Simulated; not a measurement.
# Electrostatic potential of Rh(210)

A slab of Rh(210) between vacuum on both sides (r²SCAN, 18 × 14 k-points in the plane). The curve is the electrostatic potential energy of an electron, averaged over planes parallel to the surface; zero is the Fermi level.

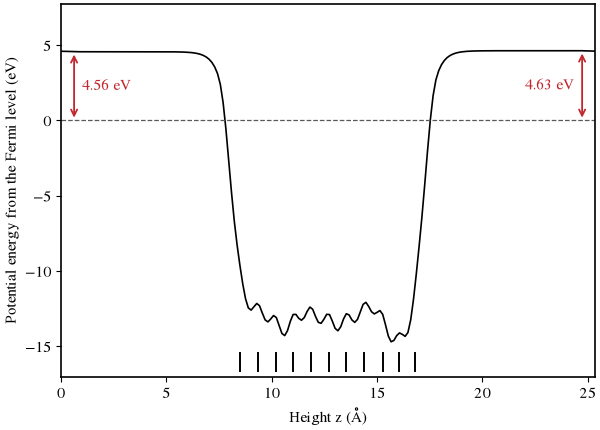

Away from the slab the potential is flat, and its height above the Fermi level is the work function: 4.63 eV on the upper face and 4.56 eV on the lower one. The difference of 0.07 eV is the step that the slab's dipole makes between its two sides. The ticks at the foot mark the 11 atomic layers, 8.3 Å from the first to the last. Near the lower face the layers keep the bulk's spacing, near the upper one they are relaxed. Near the atoms the curve depends on how their cores are smoothed; only its flat parts count here.

Values given without a source come from calculations.

Measured cost: 24 min on 4 threads of Arm Neoverse N1, shared host (SCF and DOS, r2SCAN, Rh, 11 atoms, k-mesh 18×14×1, cutoff 500 eV).
